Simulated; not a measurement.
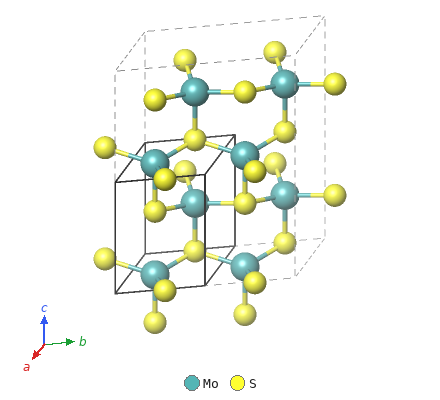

MoS (P6_3mc, No. 186): the end point of a relaxation with the program, DFT PBEsol, scalar-relativistic, plane waves, PAW; the starting structure was generated, so it need not be a known form of this composition.

```xyz
4
Lattice="3.9191 0.0000 0.0000 -1.9596 3.3941 0.0000 0.0000 0.0000 5.3579" Properties=species:S:1:pos:R:3 pbc="T T T"
Mo    1.9596    1.1314    0.1445
Mo    0.0000    2.2627    2.8235
S     1.9596    1.1314    3.2053
S     0.0000    2.2627    0.5263
```

Question: What will a dark-field STEM-like image along [311] show? Simulated incoherent Z contrast: every atom adds Z^1.7 spread by a probe of 0.52 Å full width; channelling and multiple scattering are left out. The probe carries 25 % of its weight in a tail 2.5 times as wide. The display is stretched by a gamma of 0.8; percentages refer to the linear signal. Shot noise was added.

Answer: The columns repeat on an oblique net of 2.13 × 2.90 Å with an angle of 99° (plane group p1). The brightest columns hold 1 Mo per repeat; in falling brightness follow 1 S (about 20 %). Brightness is counted from the darkest point of the image. The closest visible columns (S and Mo) are 0.80 Å apart in projection. Along the beam the structure repeats every 11.67 Å (by the cell; the image doesn't show it).

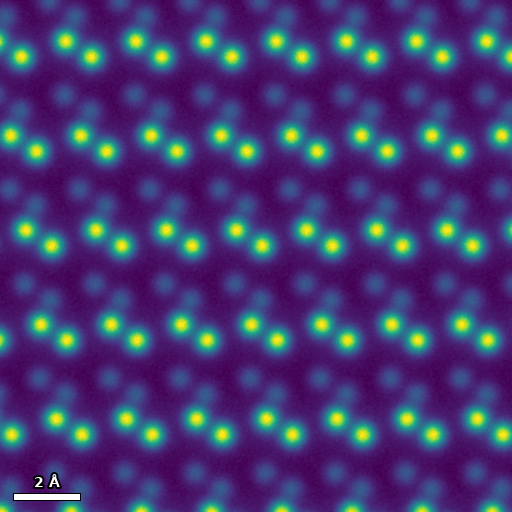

The simulated image.

Time and hardware: the PBEsol cell relaxation behind this (4 atoms in its input) needed 3.8 min (wall time) on 4 threads (processor not recorded). The program was a development build.
